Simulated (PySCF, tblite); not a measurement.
# pyrimidine-1-oxide (C4H4N2O): isotopologues and vibrational averages

How do isotopes change the rotational constants and shieldings of pyrimidine-1-oxide (C4H4N2O) (`[O-][n+]1cccnc1`)?

Computed with tblite 0.8.0 (tight binding) and PySCF 2.14.0 (DFT, with response routines of our own); each step states its level. Atoms count from 0 throughout.

## (1) The molecule as given

11 atoms, charge 0, multiplicity 1; geometry from: force field or distance geometry start.

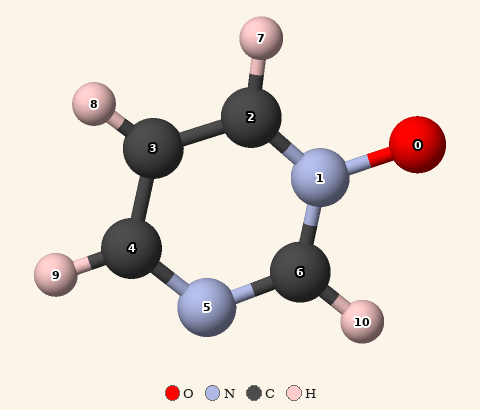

The starting geometry (oxygen red, nitrogen light blue, carbon dark grey, hydrogen pink), atoms numbered.

## (2) GFN2-xTB relaxation, lowest of a short conformer search

The job: settings as JSON, then the geometry in Å.

```
{"job": {"xc": "GFN2-xTB", "basis": "xTB", "kind": "relax"}, "charge": 0, "multiplicity": 1}
O      2.598800     0.462800    -0.045200
N      1.229400     0.130500    -0.066000
C      0.357000     1.071000     0.028200
C     -1.018200     0.763600    -0.004000
C     -1.439900    -0.589100     0.034000
N     -0.481200    -1.520600    -0.047800
C      0.839700    -1.154700    -0.067000
H      0.591300     2.161100     0.054300
H     -1.776300     1.470500     0.068100
H     -2.506700    -0.856000     0.034300
H      1.627800    -1.928400    -0.092600
```

On the command line:

```sh
> OMP_NUM_THREADS=1 python ens_run.py task.json out
```

This one command runs the whole study; its stages follow in the order run.

Log:

```text
step      E/eV     max force
  0    -555.42792    6.843
  1    -556.12037    2.859
  2    -556.26382    1.122
  3    -556.34021    1.121
  4    -556.37359    0.776
  5    -556.38926    0.304
  6    -556.39507    0.248
  7    -556.40220    0.240
  8    -556.40472    0.138
  9    -556.40601    0.094
 10    -556.40666    0.088
 11    -556.40709    0.062
 12    -556.40731    0.034
 13    -556.40741    0.022
 14    -556.40746    0.019
 15    -556.40748    0.014
 16    -556.40750    0.010
 17    -556.40752    0.013
 18    -556.40753    0.013
 19    -556.40754    0.010
 20    -556.40755    0.008
 21    -556.40756    0.007
 22    -556.40756    0.007
 23    -556.40757    0.005
 24    -556.40757    0.005
 25    -556.40757    0.004
 26    -556.40757    0.003
```

The energy fell by 0.980 eV, and the atoms moved 0.08 Å (root mean square).

## (3) Tight optimisation and Hessian

The job: settings as JSON, then the geometry in Å.

```
{"job": {"xc": "PBE0", "basis": "pcSseg-1", "grid": 2, "temperatures": [298.15, 1000], "kind": "geom"}, "charge": 0, "multiplicity": 1}
O      2.465851     0.416645    -0.053261
N      1.248160     0.138763    -0.033707
C      0.295572     1.104092     0.014358
C     -1.038989     0.769694     0.035385
C     -1.376328    -0.577301     0.006964
N     -0.437041    -1.512574    -0.040721
C      0.811586    -1.155010    -0.060046
H      0.660526     2.120206     0.033332
H     -1.790165     1.542012     0.072710
H     -2.398119    -0.923044     0.021305
H      1.580644    -1.912801    -0.100175
```

Log:

```text
step   0  E = -9226.3751043 eV  max force = 0.50777
step   1  E = -9226.3985665 eV  max force = 0.09339
step   2  E = -9226.3991600 eV  max force = 0.00751
step   3  E = -9226.3991634 eV  max force = 0.00151
step   4  E = -9226.3991635 eV  max force = 0.00031
step   5  E = -9226.3991635 eV  max force = 0.00031
harmonic wavenumbers (cm-1): 205.1 430.1 484.0 540.3 575.6 650.4 715.3 832.8 881.1 903.4 928.5 986.3 1045.3 1084.9 1127.4 1201.1 1264.9 1343.7 1390.1 1494.5 1521.2 1590.7 1676.5 3209.6 3228.7 3239.5 3258.6
```

Run time: 10 min. Hardware: 1 thread of Intel Xeon Platinum 8488C, shared host; peak memory 0.66 GiB.

## (4) Displacements along the modes, parent

The job: settings as JSON, then the geometry in Å.

```
{"job": {"xc": "PBE0", "basis": "pcSseg-1", "grid": 2, "temperatures": [298.15, 1000], "kind": "vib", "mass_numbers": [16, 14, 12, 12, 12, 14, 12, 1, 1, 1, 1]}, "charge": 0, "multiplicity": 1}
O      2.470682     0.412576    -0.054818
N      1.244879     0.138948    -0.034193
C      0.289461     1.110163     0.014468
C     -1.043597     0.764345     0.035578
C     -1.385616    -0.579913     0.006508
N     -0.445636    -1.525982    -0.041160
C      0.810070    -1.167644    -0.060151
H      0.683777     2.120142     0.033128
H     -1.798904     1.544138     0.074293
H     -2.420769    -0.912480     0.021140
H      1.617348    -1.893611    -0.098648
```

Log:

```text
mode    cm-1    km/mol   phi_rrr   E(+)/cm-1  E(-)/cm-1
  1    205.05     4.17       0.1      37.24      37.30
  2    430.14     2.16      -0.0      77.61      77.60
  3    483.96     9.44      -5.7      87.17      87.18
  4    540.29     0.03       0.1      97.49      97.46
  5    575.63    10.99      10.8     104.08     103.22
  6    650.44     4.92      11.6     117.49     116.72
  7    715.33    38.75       0.1     128.96     128.95
  8    832.84    41.31       0.4     150.85     150.71
  9    881.08     2.14      64.8     160.98     156.25
 10    903.38     2.17       0.3     164.67     164.56
 11    928.48     3.47       0.1     168.27     168.19
 12    986.28     0.04      -0.5     178.83     178.89
 13   1045.34    34.16     -75.2     185.46     190.93
 14   1084.93     2.79    -100.0     191.92     198.99
 15   1127.39    19.84      -4.6     203.23     203.52
 16   1201.10     1.77      28.6     217.42     215.36
 17   1264.95    23.33     -62.0     225.73     230.25
 18   1343.66     2.82      11.2     242.32     242.25
 19   1390.07    57.21     119.0     254.61     246.24
 20   1494.45   212.43     123.9     273.67     264.74
 21   1521.21    24.71     -31.9     272.75     275.14
 22   1590.71    21.93     -52.3     284.64     288.39
 23   1676.45    20.63     166.5     307.89     295.91
 24   3209.56     1.33    1391.4     631.70     531.76
 25   3228.70     1.82    1461.1     637.20     532.25
 26   3239.50     2.05   -1878.5     520.88     655.76
 27   3258.64     2.07   -1821.3     526.13     656.80
```

It took 11 min on 1 thread of Intel Xeon Platinum 8488C, shared host; peak memory 0.75 GiB.

## (5) Displacements along the modes, 2H at atom 9

Changed since step 4:

```diff
@@ -1,2 +1,2 @@
-{"job": {"xc": "PBE0", "basis": "pcSseg-1", "grid": 2, "temperatures": [298.15, 1000], "kind": "vib", "mass_numbers": [16, 14, 12, 12, 12, 14, 12, 1, 1, 1, 1]}, "charge": 0, "multiplicity": 1}
+{"job": {"xc": "PBE0", "basis": "pcSseg-1", "grid": 2, "temperatures": [298.15, 1000], "kind": "vib", "mass_numbers": [16, 14, 12, 12, 12, 14, 12, 1, 1, 2, 1]}, "charge": 0, "multiplicity": 1}
 O      2.470682     0.412576    -0.054818
```

Log:

```text
mode    cm-1    km/mol   phi_rrr   E(+)/cm-1  E(-)/cm-1
  1    196.99     3.81       0.1      35.78      35.83
  2    428.74     1.51      -0.0      77.35      77.35
  3    482.45     9.10      -5.5      86.89      86.90
  4    533.63     0.86       0.1      96.20      96.17
  5    568.96    10.51      10.4     102.86     102.03
  6    628.67    38.21      -0.0     114.04     114.06
  7    644.60     5.43      11.1     116.43     115.69
  8    784.90     0.38       0.2     141.49     141.40
  9    869.59    28.55       0.2     158.32     158.22
 10    877.87     2.96     -56.9     155.97     160.11
 11    910.38    10.07       0.4     167.20     167.07
 12    926.81     1.45     -10.5     166.69     167.56
 13    970.77     0.06      -0.6     176.43     176.53
 14   1042.78    33.36     -74.5     185.03     190.43
 15   1088.03     9.07     -94.1     192.70     199.29
 16   1139.53    12.54     -34.5     204.58     206.92
 17   1229.02    15.30     -42.3     220.23     223.13
 18   1306.12     8.19      29.9     236.83     234.06
 19   1388.08    51.11     109.2     253.90     246.23
 20   1484.36    94.00     -77.5     264.67     270.12
 21   1497.09   146.62    -114.3     265.55     273.75
 22   1580.31    22.25     -40.8     283.13     286.13
 23   1673.59    23.98     168.1     307.43     295.34
 24   2377.79     2.37    1207.6     474.26     387.48
 25   3225.86     0.72    1809.1     650.60     520.76
 26   3239.27     1.92   -1930.9     519.17     657.80
 27   3258.59     2.15   -1832.5     525.76     657.24
```

It took 11 min on 1 thread of Intel Xeon Platinum 8488C, shared host; peak memory 0.74 GiB.

## (6) Vibrational averages by isotopologue

The job: settings as JSON, then the geometry in Å.

```
{"job": {"xc": "PBE0", "basis": "pcSseg-1", "grid": 2, "temperatures": [298.15, 1000], "kind": "iso"}, "charge": 0, "multiplicity": 1}
O      2.470682     0.412576    -0.054818
N      1.244879     0.138948    -0.034193
C      0.289461     1.110163     0.014468
C     -1.043597     0.764345     0.035578
C     -1.385616    -0.579913     0.006508
N     -0.445636    -1.525982    -0.041160
C      0.810070    -1.167644    -0.060151
H      0.683777     2.120142     0.033128
H     -1.798904     1.544138     0.074293
H     -2.420769    -0.912480     0.021140
H      1.617348    -1.893611    -0.098648
```

Log:

```text
parent
  Be/MHz 6133.312 2905.425 1971.501
  B0/MHz 6085.996 2888.905 1958.854
  ZPE/cm-1 17904.8
  <sigma>(0 K)/ppm -162.916 -78.795 31.954 55.897 39.725 -83.627 23.996 22.725 23.979 23.043 21.997
2H at atom 9
  Be/MHz 6132.783 2774.048 1910.066
  B0/MHz 6084.884 2758.533 1897.965
  ZPE/cm-1 17177.4
  <sigma>(0 K)/ppm -162.810 -78.832 31.939 56.044 40.076 -83.282 23.977 22.723 23.979 23.135 21.996
```

Rotational constants (MHz) at equilibrium and in the ground state:

| isotopologue | Be | B0 | zero-point change (cm⁻¹) |
| --- | --- | --- | --- |
| parent | 6133.3, 2905.4, 1971.5 | 6086.0, 2888.9, 1958.9 | 0.0 |
| 2H at atom 9 | 6132.8, 2774.0, 1910.1 | 6084.9, 2758.5, 1898.0 | -727.4 |

Shieldings of the first species (ppm): at equilibrium, the vibrational parts at 0 K, and the averages:

| atom | equilibrium | anharmonic | harmonic | 0 K | 298.15 K | 1000 K |
| --- | --- | --- | --- | --- | --- | --- |
| O0 | -138.74 | -7.07 | -17.10 | -162.92 | -166.02 | -189.42 |
| N1 | -72.63 | -3.13 | -3.04 | -78.80 | -79.20 | -84.15 |
| C2 | 35.81 | -1.51 | -2.34 | 31.95 | 31.82 | 29.84 |
| C3 | 59.61 | -1.19 | -2.53 | 55.90 | 55.81 | 54.19 |
| C4 | 43.14 | -1.00 | -2.41 | 39.73 | 39.60 | 37.86 |
| N5 | -76.12 | -2.17 | -5.34 | -83.63 | -83.59 | -87.24 |
| C6 | 27.46 | -1.44 | -2.02 | 24.00 | 23.91 | 22.12 |
| H7 | 23.12 | -0.11 | -0.29 | 22.72 | 22.72 | 22.62 |
| H8 | 24.36 | -0.11 | -0.27 | 23.98 | 23.98 | 23.88 |
| H9 | 23.47 | -0.10 | -0.32 | 23.04 | 23.04 | 22.92 |
| H10 | 22.41 | -0.11 | -0.30 | 22.00 | 22.00 | 21.89 |

Isotope effects on the shieldings at 0 K (ppb; positive means more shielded):

| atom | 2H at atom 9 |
| --- | --- |
| O0 | 105 |
| N1 | -37 |
| C2 | -16 |
| C3 | 147 |
| C4 | 351 |
| N5 | 344 |
| C6 | -19 |
| H7 | -2 |
| H8 | 0 |
| H9 | 91 |
| H10 | -2 |

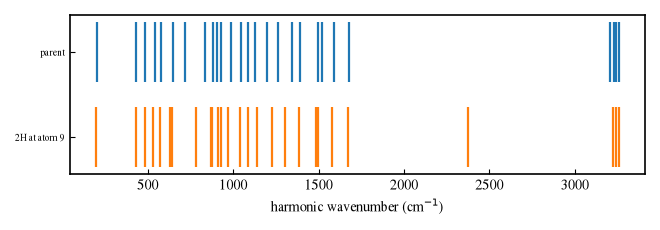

Harmonic wavenumbers of each isotopologue.

## (7) What came out

```
                  quantity                       value
               point group                          Cs
   B0 of the first species  6086.0, 2888.9, 1958.9 MHz
         zero-point energy                  17905 cm⁻¹
zero-point change of σ(O0)                  -24.17 ppm
```

Zero-point motion changes the shielding of O0 most, by -24.17 ppm. The largest secondary isotope effect is 351 ppb on C4, 1 bond from the change (2H at atom 9). The job flags a low mode; perturbation theory is less sure for low modes.
